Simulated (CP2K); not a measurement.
## Inner-shell spectrum of 2-carboxyfuran

Aim: the absorption lines of gas-phase 2-carboxyfuran (C K edge), atom by atom, and how they depend on functional, basis and the core-level correction.

Program: CP2K 2026.2. Level of theory: linear-response TDDFT with core-valence separation, all-electron GAPW. Results are calculated unless marked as measured.

**1. The starting structure**

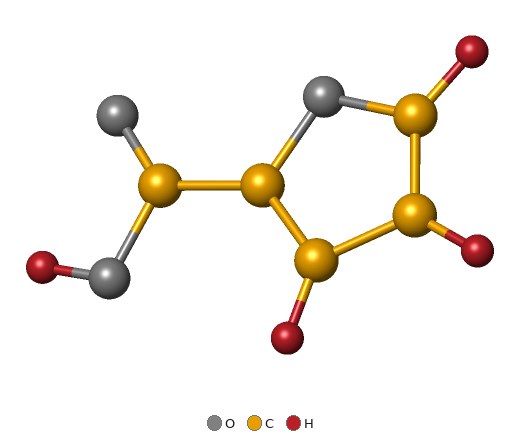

Start, viewed tilted; oxygen grey, carbon orange, hydrogen red.

Bond lengths: O1–C2 1.222 Å, C2–O3 1.354 Å, C2–C4 1.438 Å, C4–C5 1.384 Å, C5–C6 1.416 Å, C6–C7 1.374 Å, C4–O8 1.371 Å, C7–O8 1.357 Å, O3–H9 0.979 Å, C5–H10 1.082 Å, C6–H11 1.081 Å, C7–H12 1.081 Å. Angles: O1–C2–O3 119.7°, O1–C2–C4 128.8°, O3–C2–C4 111.5°, C2–O3–H9 102.5°, C2–C4–C5 132.4°, C2–C4–O8 118.5°, C5–C4–O8 109.0°, C4–C5–C6 106.9°, C4–C5–H10 125.5°, C6–C5–H10 127.6°, C5–C6–C7 106.1°, C5–C6–H11 127.7°, C7–C6–H11 126.2°, C6–C7–O8 110.5°.

**2. Geometry**

The start structure is a rough guess, built from the bonding pattern.

run.inp

```
&GLOBAL
  PROJECT mol
  RUN_TYPE GEO_OPT
  PRINT_LEVEL LOW
  PREFERRED_DIAG_LIBRARY SCALAPACK
&END GLOBAL
&MOTION
  &GEO_OPT
    OPTIMIZER BFGS
    MAX_ITER 60
    MAX_FORCE 6.0E-4
    MAX_DR 6.0E-3
    RMS_DR 3.0E-3
  &END GEO_OPT
&END MOTION
&FORCE_EVAL
  &DFT
    BASIS_SET_FILE_NAME BASIS_MOLOPT_UZH
    POTENTIAL_FILE_NAME POTENTIAL_UZH
    CHARGE 0
    &MGRID
      CUTOFF 320
      REL_CUTOFF 40
    &END MGRID
    &SCF
      EPS_SCF 1.0E-6
      MAX_SCF 60
    &END SCF
    &XC
      &XC_FUNCTIONAL PBE
      &END XC_FUNCTIONAL
    &END XC
  &END DFT
  &SUBSYS
    &CELL
      ABC 14 14 14
      PERIODIC XYZ
    &END CELL
    &TOPOLOGY
      &CENTER_COORDINATES
      &END CENTER_COORDINATES
    &END TOPOLOGY
    &COORD
      O     2.274600   -0.711200    1.382600
      C     1.697500   -0.245400    0.410800
      O     2.417000    0.213800   -0.640900
      C     0.284700   -0.096100    0.188500
      C    -0.445700    0.415000   -0.870800
      C    -1.813000    0.300400   -0.522000
      C    -1.840000   -0.272400    0.726600
      O    -0.579400   -0.516300    1.165800
      H     3.339400    0.051500   -0.354600
      H    -0.029700    0.820300   -1.783200
      H    -2.672100    0.597800   -1.107000
      H    -2.633200   -0.557300    1.404200
    &END COORD
    &KIND O
      BASIS_SET TZV2P-MOLOPT-PBE-GTH-q6
      POTENTIAL GTH-PBE-q6
    &END KIND
    &KIND C
      BASIS_SET TZV2P-MOLOPT-PBE-GTH-q4
      POTENTIAL GTH-PBE-q4
    &END KIND
    &KIND H
      BASIS_SET TZV2P-MOLOPT-PBE-GTH-q1
      POTENTIAL GTH-PBE-q1
    &END KIND
  &END SUBSYS
&END FORCE_EVAL
```

On the command line:

```console
$ OMP_NUM_THREADS=2 cp2k.psmp -i run.inp -o run.out
```

Numbers of over 12 decimals in the logs are rounded to 6 here.

Output:

```text
 [... set-up and first SCF ...]
    19 DIIS/Diag.  0.11E-05    1.6     0.00000084       -78.8725583167 -2.88E-12
  *** SCF run converged in    19 steps ***
  Electronic density on regular grids:        -42.0000000015       -0.0000000015
  Core density on regular grids:               41.9999999977       -0.0000000023
  Total charge density on r-space grids:       -0.0000000038
  Total charge density g-space grids:          -0.0000000038
  Overlap energy of the core charge distribution:               2.44637e-06
[...]
Total charge density on r-space grids:        0.0000000431
  Total charge density g-space grids:           0.0000000431
  Overlap energy of the core charge distribution:               2.41114e-06
  Self energy of the core charge distribution:               -196.908799
  Core Hamiltonian energy:                                     58.330747
  Hartree energy:                                              80.294477
  Exchange-correlation energy:                                -20.591249
  Total energy:                                               -78.874822
 ENERGY| Total FORCE_EVAL ( QS ) energy [hartree]            -78.874822
```

Run time: 9.3 min. Hardware: 2 threads of Arm Neoverse V2, shared host; peak memory 1.5 GiB; 15 min of CPU time.

The optimisation converged. Bond lengths (Å): O1–C2 1.220, C2–O3 1.373, C2–C4 1.459, C4–C5 1.376, C4–O8 1.378, C5–C6 1.423, C6–C7 1.372, C7–O8 1.365, O–H 0.979, C–H 1.083.

**3. C K edge, PBEh(45%), aug-cc-pVDZ**

One atom of each bonding pattern is excited: C2 (bonded to C and 2 O), C4 (bonded to 2 C and O), C5 (bonded to 2 C and H), C6 (bonded to 2 C and H) and C7 (bonded to C, O and H).

run.inp

```
&GLOBAL
  PROJECT mol
  RUN_TYPE ENERGY
  PRINT_LEVEL LOW
  PREFERRED_DIAG_LIBRARY SCALAPACK
&END GLOBAL
&FORCE_EVAL
  &DFT
    BASIS_SET_FILE_NAME EMSL_BASIS_SETS
    POTENTIAL_FILE_NAME POTENTIAL
    AUTO_BASIS RI_XAS MEDIUM
    CHARGE 0
    &MGRID
      CUTOFF 300
      REL_CUTOFF 50
      NGRIDS 5
    &END MGRID
    &QS
      METHOD GAPW
    &END QS
    &POISSON
      PERIODIC NONE
      PSOLVER WAVELET
    &END POISSON
    &SCF
      SCF_GUESS ATOMIC
      EPS_SCF 1.0E-07
      MAX_SCF 60
    &END SCF
    &XC
      &XC_FUNCTIONAL
        &HYB_GGA_XC_PBEH
          _BETA 0.45
        &END HYB_GGA_XC_PBEH
      &END XC_FUNCTIONAL
      &HF
        FRACTION 0.45
        &MEMORY
          MAX_MEMORY 4800
        &END MEMORY
      &END HF
    &END XC
    &XAS_TDP
      &DONOR_STATES
        DEFINE_EXCITED BY_INDEX
        ATOM_LIST 2 4 5 6 7
        STATE_TYPES 1s 1s 1s 1s 1s
        N_SEARCH 8
        LOCALIZE
      &END DONOR_STATES
      TAMM_DANCOFF T
      N_EXCITED 30
      GRID C 150 200
      &KERNEL
        RI_REGION 3
        &XC_FUNCTIONAL
          &HYB_GGA_XC_PBEH
            _BETA 0.45
          &END HYB_GGA_XC_PBEH
        &END XC_FUNCTIONAL
        &EXACT_EXCHANGE
          FRACTION 0.45
        &END EXACT_EXCHANGE
      &END KERNEL
    &END XAS_TDP
    &LOCALIZE
    &END LOCALIZE
  &END DFT
  &SUBSYS
    &CELL
      ABC 15 15 15
      PERIODIC NONE
    &END CELL
    &TOPOLOGY
      &CENTER_COORDINATES
      &END CENTER_COORDINATES
    &END TOPOLOGY
    &COORD
      O     2.250604   -0.720941    1.379978
      C     1.714581   -0.236161    0.396987
      O     2.427639    0.254635   -0.668884
      C     0.279727   -0.092960    0.174187
      C    -0.460886    0.416671   -0.867367
      C    -1.827888    0.283408   -0.495225
      C    -1.828004   -0.298140    0.747180
      O    -0.554596   -0.536833    1.176633
      H     3.365734    0.119733   -0.422887
      H    -0.054802    0.829961   -1.783457
      H    -2.699343    0.578378   -1.068593
      H    -2.612766   -0.597750    1.431447
    &END COORD
    &KIND O
      BASIS_SET aug-cc-pVDZ
      POTENTIAL ALL
    &END KIND
    &KIND C
      BASIS_SET aug-cc-pVDZ
      POTENTIAL ALL
    &END KIND
    &KIND H
      BASIS_SET aug-cc-pVDZ
      POTENTIAL ALL
    &END KIND
  &END SUBSYS
&END FORCE_EVAL
```

Output:

```text
[banner, memory and clock lines left out]
 [... set-up lines ...]
 [... banner ...]
 TOTAL NUMBERS AND MAXIMUM NUMBERS
  Total number of            - Atomic kinds:                                   3
                             - Atoms:                                         12
                             - Shell sets:                                    84
                             - Shells:                                        92
                             - Primitive Cartesian functions:                164
                             - Cartesian basis functions:                    236
                             - Spherical basis functions:                    220
  Maximum angular momentum of the orbital basis functions:                     2
 SCF PARAMETERS         Density guess:                                    ATOMIC
                        max_scf:                                              60
                        max_scf_history:                                       0
                        max_diis:                                              4
                        eps_scf:                                        1.00E-07
                        eps_scf_history:                                0.00E+00
                        eps_diis:                                       1.00E-01
                        eps_eigval:                                     1.00E-05
                        level_shift [a.u.]:                             0.000000
                        Mixing method:                           DIRECT_P_MIXING
                        No outer SCF
 Extrapolation method: initial_guess
 Number of electrons:                                                         58
 Number of occupied orbitals:                                                 29
 Number of molecular orbitals:                                                29
 Number of orbital functions:                                                220
 Number of independent orbital functions:                                    220
 SCF WAVEFUNCTION OPTIMIZATION
  Step     Update method      Time    Convergence         Total energy    Change
     1 P_Mix/Diag. 0.40E+00   20.1     1.47896996      -420.5271135978 -4.21E+02
     2 P_Mix/Diag. 0.40E+00    4.3     1.08278576      -419.3339479343  1.19E+00
     3 P_Mix/Diag. 0.40E+00    4.3     0.67160077      -418.7848435053  5.49E-01
     4 P_Mix/Diag. 0.40E+00    4.3     0.42573872      -418.5185585594  2.66E-01
     5 P_Mix/Diag. 0.40E+00    4.3     0.26841820      -418.3822973321  1.36E-01
     6 P_Mix/Diag. 0.40E+00    4.4     0.16893771      -418.3092859219  7.30E-02
     7 P_Mix/Diag. 0.40E+00    4.4     0.10593937      -418.2687436882  4.05E-02
     8 P_Mix/Diag. 0.40E+00    4.3     0.06617774      -418.2456437038  2.31E-02
     9 DIIS/Diag.  0.14E-02    4.4     0.04285101      -418.2322469153  1.34E-02
    10 DIIS/Diag.  0.19E-03    4.3     0.00016917      -418.2128744068  1.94E-02
    11 DIIS/Diag.  0.12E-03    4.4     0.00072472      -418.2128744611 -5.43E-08
    12 DIIS/Diag.  0.69E-04    4.3     0.00031128      -418.2128745013 -4.02E-08
    13 DIIS/Diag.  0.22E-04    4.3     0.00001641      -418.2128745123 -1.10E-08
    14 DIIS/Diag.  0.11E-04    4.4     0.00000762      -418.2128745125 -1.90E-10
    15 DIIS/Diag.  0.46E-05    4.3     0.00000710      -418.2128745126 -6.33E-11
    16 DIIS/Diag.  0.57E-06    4.4     0.00000052      -418.2128745126 -1.70E-11
    17 DIIS/Diag.  0.59E-06    4.3     0.00000046      -418.2128745126 -9.09E-13
    18 DIIS/Diag.  0.29E-06    4.3     0.00000012      -418.2128745126 -5.12E-13
    19 DIIS/Diag.  0.12E-06    4.4     0.00000013      -418.2128745126 -4.55E-13
    20 DIIS/Diag.  0.49E-07    4.4     0.00000007      -418.2128745126  8.53E-13
  *** SCF run converged in    20 steps ***
  Electronic density on regular grids:        -43.1573196923       14.8426803077
  Core density on regular grids:               58.0000000000       -0.0000000000
  Hard and soft densities (Lebedev):         -295.4932542267     -280.6505730663
  Total Rho_soft + Rho1_hard - Rho1_soft      -58.0000008527
  Total charge density (r-space):              -0.0000008527
  Total Rho_soft + Rho0_soft (g-space):        -0.0000009522
  Overlap energy of the core charge distribution:               9.57078e-06
  Self energy of the core charge distribution:               -369.935990
  Core Hamiltonian energy:                                    -54.369463
  Hartree energy:                                             125.137906
  Exchange-correlation energy:                                -12.593610
  Hartree-Fock Exchange energy:                               -23.378376
  GAPW| Exc from hard and soft atomic rho1:                   -17.913618
  GAPW| local Eh = 1 center integrals:                        -65.159734
  Total energy:                                              -418.212875
  !===========================================================================!
  !                              XAS TDP                                      !
  !    Starting TDDFPT driven X-rays absorption spectroscopy calculations     !
  !===========================================================================!
  # Create and initialize the XAS_TDP environment
 LOCALIZE| The spread relative to a set of orbitals is computed
[...]
[... set-up lines ...]
  XAS_TDP| Exact Exchange Kernel: Yes
  EXACT_EXCHANGE| Scale: 0.450
  EXACT_EXCHANGE| Potential : Coulomb
  EXACT_EXCHANGE| EPS_SCREENING: 1.0E-08
  XAS_TDP| Overlap matrix occupation:  1.00
  # Localizing core orbitals for better identification
    Spread Functional     sum_in -w_i ln(|z_in|^2)    sum_in w_i(1-|z_in|^2)
                          sum_in w_i(1-|z_in|^2)/n
    Initial Spread (Berry) :                 0.6709205597        0.6704216471
                                             0.0838027059
    Localization by iterative Jacobi rotation
    Localization  for spin   1 converged in      2 iterations
    Spread Functional     sum_in -w_i ln(|z_in|^2)    sum_in w_i(1-|z_in|^2)
                          sum_in w_i(1-|z_in|^2)/n
    Total Spread (Berry) :                   0.6526648948        0.6521980721
                                             0.0815247590
  # Diagonalize localized MOs wrt the KS matrix in the subspace of each excited
    atom for better donor state identification.
  # Assign the relevant subset of the    8  lowest energy MOs to excited atoms
                    Associated    Associated        Distance to   MO spread (Ang^2)
  Spin  MO index    atom index     atom kind    MO center (Ang)   -w_i ln(|z_ij|^2)
     1         4             2             C          7.590E-05           2.755E-02
     1         5             7             C          1.370E-04           2.756E-02
     1         6             4             C          1.177E-04           2.757E-02
     1         7             5             C          3.133E-05           2.757E-02
     1         8             6             C          2.542E-05           2.757E-02
  # Integrating the xc kernel on the atomic grids ...
      Excited atom, natoms in RI_REGION:
                 2                    7
                 4                    9
                 5                    9
                 6                    8
                 7                    7
  # Computing the RI 3-center Coulomb integrals ...
  # Computing the RI 3-center Exchange integrals for batch    1(/   3) of 2 atoms of kind: C
  # Start of calculations for donor state of type 1s for atom   5 of kind C
    The following localized MO(s) have been associated with the donor state(s)
    based on the overlap with the components of a minimal STO basis:
                                             Spin   MO index     overlap(sum)
                                                1          7          0.97856
    The next best overlap for spin 1 is 0.00000 for MO with index    1
    Mulliken population analysis retricted to the associated MO(s) yields:
                                                  Spin  MO index     charge
                                                     1         7      0.977
    Calculations done:
    First singlet XAS excitation energy (eV):                281.234783
  # Start of calculations for donor state of type 1s for atom   6 of kind C
    The following localized MO(s) have been associated with the donor state(s)
    based on the overlap with the components of a minimal STO basis:
                                             Spin   MO index     overlap(sum)
                                                1          8          0.97970
    The next best overlap for spin 1 is 0.00000 for MO with index    1
    Mulliken population analysis retricted to the associated MO(s) yields:
                                                  Spin  MO index     charge
                                                     1         8      0.978
    Calculations done:
    First singlet XAS excitation energy (eV):                282.081356
  # Computing the RI 3-center Exchange integrals for batch    2(/   3) of 1 atoms of kind: C
  # Start of calculations for donor state of type 1s for atom   7 of kind C
    The following localized MO(s) have been associated with the donor state(s)
    based on the overlap with the components of a minimal STO basis:
                                             Spin   MO index     overlap(sum)
                                                1          5          0.98650
    The next best overlap for spin 1 is 0.00000 for MO with index    1
    Mulliken population analysis retricted to the associated MO(s) yields:
                                                  Spin  MO index     charge
                                                     1         5      0.986
    Calculations done:
    First singlet XAS excitation energy (eV):                282.385336
  # Computing the RI 3-center Exchange integrals for batch    3(/   3) of 2 atoms of kind: C
  # Start of calculations for donor state of type 1s for atom   2 of kind C
    The following localized MO(s) have been associated with the donor state(s)
    based on the overlap with the components of a minimal STO basis:
                                             Spin   MO index     overlap(sum)
                                                1          4          0.99632
    The next best overlap for spin 1 is 0.00000 for MO with index    1
    Mulliken population analysis retricted to the associated MO(s) yields:
                                                  Spin  MO index     charge
                                                     1         4      0.997
    Calculations done:
    First singlet XAS excitation energy (eV):                283.479106
  # Start of calculations for donor state of type 1s for atom   4 of kind C
    The following localized MO(s) have been associated with the donor state(s)
    based on the overlap with the components of a minimal STO basis:
                                             Spin   MO index     overlap(sum)
                                                1          6          0.98577
    The next best overlap for spin 1 is 0.00000 for MO with index    1
    Mulliken population analysis retricted to the associated MO(s) yields:
                                                  Spin  MO index     charge
                                                     1         6      0.985
    Calculations done:
    First singlet XAS excitation energy (eV):                282.558382
  !===========================================================================!
  !     End of TDDFPT driven X-rays absorption spectroscopy calculations      !
  !===========================================================================!
 ENERGY| Total FORCE_EVAL ( QS ) energy [hartree]           -418.212875
```

The job ended after 2.2 min (2 threads; peak memory 2.9 GiB; 3.9 min of CPU time).

220 basis functions. The leading line of an atom is its first one with 35 % of the strongest within 2.5 eV of its lowest line over the strength cut. The first lines with a strength over 0.0015, states within 0.01 eV together:

```
                     atom  energy (eV)  states  strength, one atom
 C2 (bonded to C and 2 O)       283.48       1              0.0657
                                288.23       1              0.0038
                                288.41       1              0.0155
                                289.06       1              0.0015
                                289.58       1              0.0019
                                289.63       1              0.0021
                                289.97       1              0.0153
 C4 (bonded to 2 C and O)       282.56       1              0.0317
                                286.12       1              0.0195
                                286.35       1              0.0168
                                286.78       1              0.0128
                                286.86       1              0.0118
                                287.18       1              0.0074
                                287.73       1              0.0102
 C5 (bonded to 2 C and H)       281.24       1              0.0471
                                284.63       1              0.0071
                                284.90       1              0.0091
                                285.95       1              0.0029
                                286.39       1              0.0017
                                286.46       1              0.0028
                                287.05       1              0.0025
 C6 (bonded to 2 C and H)       282.08       1              0.0385
                                283.08       1              0.0160
                                284.50       1              0.0106
                                285.66       1              0.0024
                                286.08       1              0.0023
                                286.10       1              0.0015
                                286.25       1              0.0027
C7 (bonded to C, O and H)       282.38       1              0.0535
                                285.95       1              0.0053
                                286.06       1              0.0164
                                286.81       1              0.0144
                                287.10       1              0.0057
                                287.49       1              0.0026
                                287.66       1              0.0035
```

On this uncorrected scale the thresholds (GW2X ionisation energy less its shift, from the run below) lie at C2 290.1, C4 288.0, C5 286.8, C6 286.6 and C7 288.2 eV; lines above them are discretised continuum.

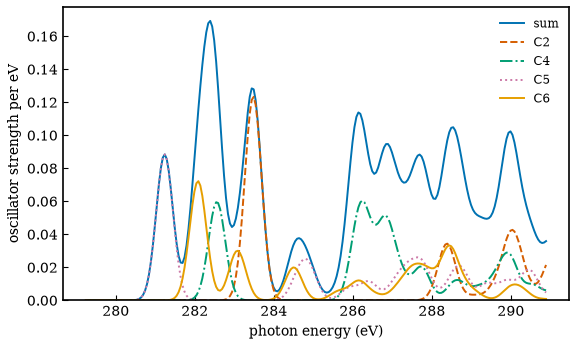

The C K spectrum of all atoms, Gaussian full width 0.5 eV.

(Part 1 of 3 ends here.)

[Banner, clock and machine lines of the logs are left out without a mark of their own.]

[Logs are printed without paths, hosts, clocks, repeated set-up lines and the standing remarks that a program may print on its own settings, such as how far it seeks lower states.]

[Hosts, paths, dates, database ids (printed as entryN), source tags and the programs' standing remarks are cut or masked in the printed files.]
